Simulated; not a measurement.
# Single-point calculation of AlIn3As4

- system: AlIn3As4 (8 atoms in the cell)
- method: DFT, r2SCAN, plane waves, PAW

The structure was built on a prototype by a generator; it need not be a known phase. The run did not end well. The geometry comes from this level: r2SCAN. Figures and captions count atoms from 1; the log counts them from 0 in places.

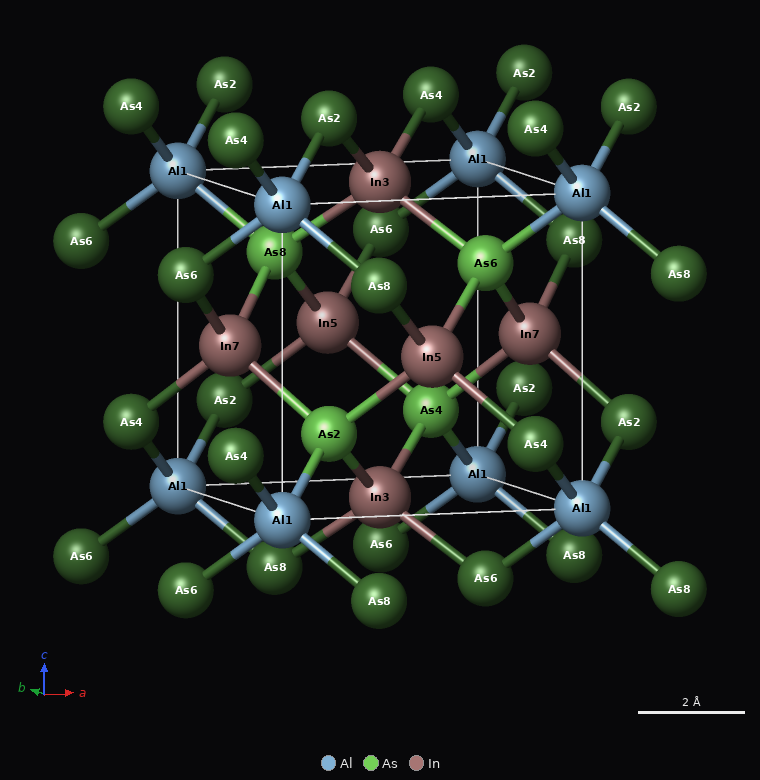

**Figure 1.** The structure as given in the input (ball-and-stick view of the cell of the calculation, seen slightly off an axis; neighbours outside the cell are drawn fainter; atoms are numbered from 1 in the order of the input). An atom can appear more than once, as a periodic image. Near neighbours in the periodic cell (some may lie outside the picture): Al has 4 As at 2.48 Å; As has 1 Al at 2.48 Å and 3 In at 2.64 Å; In has 4 As at 2.64 Å.

## Input
```yaml
crystal:
  lattice:
    - [5.9952084305, 0.0, 0.0]
    - [0.0, 5.9952084305, 0.0]
    - [0.0, 0.0, 5.9952084305]
  atoms:
    - { symbol: Al, position: [0.0, 0.0, 0.0] }
    - { symbol: As, position: [0.2391548281, 0.2391548281, 0.2391548281] }
    - { symbol: In, position: [0.5, 0.5, 0.0] }
    - { symbol: As, position: [0.7608451719, 0.7608451719, 0.2391548281] }
    - { symbol: In, position: [0.5, 0.0, 0.5] }
    - { symbol: As, position: [0.7608451719, 0.2391548281, 0.7608451719] }
    - { symbol: In, position: [0.0, 0.5, 0.5] }
    - { symbol: As, position: [0.2391548281, 0.7608451719, 0.7608451719] }
kpoints:
  mp_grid: { grid: [4, 4, 4] }
hamiltonian:
  xc: r2scan
scf:
  occupations: { method: fixed }
dielectric: {}
```

Hardware: 4 threads of AMD EPYC (Zen 3), 32 GiB of memory available, shared host.

Command:
```bash
dft run input.yaml --threads 4 --pin off --max-ram 6451MiB --backend cpu --events-out ev --progress --plain --runs-dir out
```

## Output
```
Engine: dft, x86_64-unknown-linux-gnu
Pseudopotentials: kind: paw
Pseudopotential: Al, paw, valence charge 3, recommended cutoff 500 eV (meta_gga), Al.paw
Pseudopotential: As, paw, valence charge 15, recommended cutoff 500 eV (meta_gga), As.paw
Pseudopotential: In, paw, valence charge 13, recommended cutoff 500 eV (meta_gga), In.paw
Functional definition: r2SCAN
  parameter k0 = 0.174
  parameter k1 = 0.065
  parameter a1 = 4.9479
  exchange = r2scan_x(k0 = k0, k1 = k1, a1 = a1)
  correlation = r2scan_c
Crystal: 8 atoms, lattice volume = 215.483 Å³
Basis set: ecut = 500 eV, 5449 PW (Γ), exchange–correlation on 180×180×180 points (64 copies of the dense FFT grid, shifted against one another)
Bands: 62, of which v1, the nominal top of the filled ones, is band 51 counted from 1 (50 counted from 0)
Symmetry: 24 space group operations
k-points: 21 of 64 (irreducible under 4 space group operations, time reversal used)
Non-local potential: Al, projectors of the file, l = 0: 2, l = 1: 2, l = 2: 1
Non-local potential: As, projectors of the file, l = 0: 2, l = 1: 2, l = 2: 3, l = 3: 1
Non-local potential: In, projectors of the file, l = 0: 2, l = 1: 2, l = 2: 2, l = 3: 2
PAW form: soft (Blöchl's): semilocal exchange-correlation on the pseudo side does not see the compensation charge
PAW frozen core: Al, regenerated for the run's functional (the file was generated under x = pbe(κ = 0.804, μ = 0.2195149727645171), c = pbe(β = 0.06672455060314922))
PAW frozen core: As, regenerated for the run's functional (the file was generated under x = pbe(κ = 0.804, μ = 0.2195149727645171), c = pbe(β = 0.06672455060314922))
PAW frozen core: In, regenerated for the run's functional (the file was generated under x = pbe(κ = 0.804, μ = 0.2195149727645171), c = pbe(β = 0.06672455060314922))
PAW one-centre angular grid: Al, 302 points (default); XC on 160 Gauss nodes
PAW one-centre angular grid: As, 590 points (default); XC on 160 Gauss nodes
PAW one-centre angular grid: In, 590 points (default); XC on 289 of its mesh's 2783 points in the sphere
Initial density: superposition of atomic densities (neutral atoms: chi_scale 0, normalization atom), corrected by the library's trained network
Initial wavefunctions: pseudopotential atomic-orbital guess
Functional: x = r2scan, c = r2scan; τ floored in thin density (d = 2e-4 eV/Å³)
SCF iter   1: F=—  HF=-36837.655590 eV  |F-HF|=—  |Δ(HF+E_count)|=         —  Δρ=5.51e-3  dr2=4.73e-2  dr2_τ=3.16e-2  ethr=1.77e-3  ⟨swp⟩=5.0  Hψ=4441  notcnv=0  defer=167
preconditioner: auto → Resta (q_TF=auto, 2.409 Å⁻¹)  ε∞=3.1  [insulator: Δε(μ)=0.657 eV  Ē_g=13.871 eV  n_scr=56 (ndim 8)  ℏωp=19.9 eV  f_vac=0.079  ε∞_Penn≈3.1]
SCF iter   2: F=—  HF=-36837.693650 eV  |F-HF|=—  |Δ(HF+E_count)|=   3.81e-2  Δρ=2.41e-3  dr2=1.08e-2  dr2_τ=2.41e-4  ethr=4.64e-5  ⟨swp⟩=3.0  Hψ=2675  notcnv=0  defer=182
SCF iter   3: F=—  HF=-36837.693197 eV  |F-HF|=—  |Δ(HF+E_count)|=   4.53e-4  Δρ=8.72e-4  dr2=1.96e-3  dr2_τ=2.74e-5  ethr=1.06e-5  ⟨swp⟩=3.0  Hψ=2307  notcnv=0  defer=182
SCF iter   4: F=—  HF=-36837.693248 eV  |F-HF|=—  |Δ(HF+E_count)|=   5.07e-5  Δρ=2.21e-4  dr2=1.31e-4  dr2_τ=2.91e-6  ethr=1.92e-6  ⟨swp⟩=2.0  Hψ=1569  notcnv=0  defer=182
SCF iter   5: F=—  HF=-36837.693278 eV  |F-HF|=—  |Δ(HF+E_count)|=   3.00e-5  Δρ=7.13e-5  dr2=1.54e-5  dr2_τ=2.02e-7  ethr=1.28e-7  ⟨swp⟩=2.0  Hψ=2258  notcnv=0  defer=143
SCF iter   6: F=—  HF=-36837.693281 eV  |F-HF|=—  |Δ(HF+E_count)|=   3.70e-6  Δρ=1.17e-5  dr2=3.63e-7  dr2_τ=6.52e-9  ethr=1.51e-8  ⟨swp⟩=2.0  Hψ=1623  notcnv=0  defer=115
SCF iter   7: F=—  HF=-36837.693248 eV  |F-HF|=—  |Δ(HF+E_count)|=   3.39e-5  Δρ=2.62e-6  dr2=2.53e-8  dr2_τ=3.59e-10  ethr=3.56e-10  ⟨swp⟩=2.0  Hψ=2258  notcnv=0  defer=115
SCF iter   8: F=—  HF=-36837.693248 eV  |F-HF|=—  |Δ(HF+E_count)|=   6.52e-9  Δρ=7.86e-7  dr2=1.75e-9  dr2_τ=2.20e-11  ethr=2.48e-11  ⟨swp⟩=2.0  Hψ=1826  notcnv=0  defer=115
SCF iter   9: F=-36837.693248 eV  HF=-36837.693248 eV  |F-HF|=1.46e-11  |Δ(HF+E_count)|=  2.47e-10  Δρ=1.43e-7  dr2=6.28e-11  dr2_τ=1.30e-12  ethr=1.00e-12  ⟨swp⟩=8.7  Hψ=5912  notcnv=0
SCF 1 converged in 9 iterations: F = -36837.693248 eV  dr2 = 6.28e-11
  greatest PAW one-centre occupation: 0.999 electrons in one spin orbital (limit 2), on the As atom at site 7 (counted from 0), in its partial waves of l = 2
DFPT response loops at Γ: preconditioner auto → Resta (q_TF=auto, 2.409 Å⁻¹)  ε∞=9.3 (no band partly filled); β = 1.00, the filter's whole step (`scf.mixing.beta` (0.50) is not read by the response loops at its default; to damp them type it under 1.00, their step now; it binds the ground state too); Broyden in place of MSR1
── the response to a field inside a basis, on 10×10×10 k-points: an SCF that follows is theirs, and a resumed run solves both again ──
Bands: 52, of which v1, the nominal top of the filled ones, is band 51 counted from 1 (50 counted from 0)
k-points: 35
Initial density: handed on by an earlier stage of this run
Initial wavefunctions: pseudopotential atomic-orbital guess (no wavefunctions were taken with the density)
Eigensolver: Dense (35 Hₖ)
SCF iter   1: F=—  HF=-36836.979119 eV  |F-HF|=—  |Δ(HF+E_count)|=         —  Δρ=6.69e-4  dr2=6.27e-4  dr2_τ=4.40e-5  ethr=1.00e-1
preconditioner: auto → Resta (q_TF=auto, 2.409 Å⁻¹)  ε∞=3.8  [insulator: Δε(μ)=0.772 eV  Ē_g=11.959 eV  n_scr=56 (ndim 8)  ℏωp=19.9 eV  f_vac=0.070  ε∞_Penn≈3.8]
SCF iter   2: F=—  HF=-36836.979120 eV  |F-HF|=—  |Δ(HF+E_count)|=   5.74e-7  Δρ=3.17e-4  dr2=1.36e-4  dr2_τ=4.42e-6  ethr=6.14e-7
SCF iter   3: F=—  HF=-36836.979199 eV  |F-HF|=—  |Δ(HF+E_count)|=   7.92e-5  Δρ=1.04e-4  dr2=1.93e-5  dr2_τ=3.43e-7  ethr=1.33e-7
SCF iter   4: F=—  HF=-36836.979211 eV  |F-HF|=—  |Δ(HF+E_count)|=   1.19e-5  Δρ=1.27e-5  dr2=5.46e-7  dr2_τ=8.82e-9  ethr=1.90e-8
SCF iter   5: F=—  HF=-36836.979211 eV  |F-HF|=—  |Δ(HF+E_count)|=   1.85e-7  Δρ=4.98e-6  dr2=7.51e-8  dr2_τ=1.61e-9  ethr=5.35e-10
SCF iter   6: F=-36836.979211 eV  HF=-36836.979211 eV  |F-HF|=2.38e-9  |Δ(HF+E_count)|=   4.96e-8  Δρ=1.89e-6  dr2=9.10e-9  dr2_τ=1.60e-10  ethr=7.37e-11
SCF 1 converged in 6 iterations: F = -36836.979211 eV  dr2 = 9.10e-9
  greatest PAW one-centre occupation: 0.999 electrons in one spin orbital (limit 2), on the As atom at site 5 (counted from 0), in its partial waves of l = 2
DFPT response loops at Γ: preconditioner auto → Resta (q_TF=auto, 2.409 Å⁻¹)  ε∞=8.8 (no band partly filled); β = 1.00, the filter's whole step (`scf.mixing.beta` (0.50) is not read by the response loops at its default; to damp them type it under 1.00, their step now; it binds the ground state too); Broyden in place of MSR1
```

## Outcome

```csv
quantity,value
outcome,stopped at the time limit
space group (tolerance 0.01 Å),P-43m (215)
wall time,4.6 min (CPU time 17 min)
peak memory,2.8 GiB
```

The run was cut off by its time limit, so the output is incomplete.
